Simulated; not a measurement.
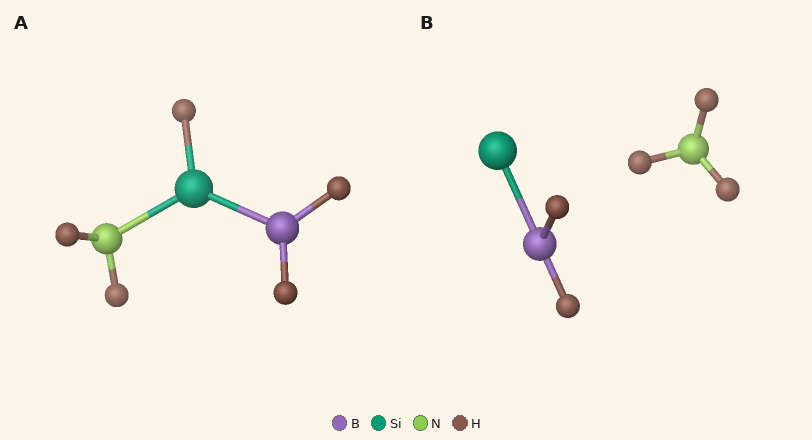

2 stationary structures of one formula. The species has charge −1 and is a spin singlet. Geometries: PBE0-D4/def2-TZVPD. Electronic energies: RHF-CCSD(T) (frozen core)/def2-TZVPPD, without zero-point energy. No frequency run is at hand to confirm each as a minimum. Each is one conformer, not always the lowest.

Which structure is the most stable?

Answer. A is lowest (C1); B lies 26.4 kcal/mol above it (C1).

Run times: of two timed runs behind this (CCSD(T)/def2-TZVPPD; inputs of 8 atoms), the shorter took 47 s of wall time and the longer 50 s, on 2 threads of Arm Neoverse V1. The hosts were shared, and the program was a development build.
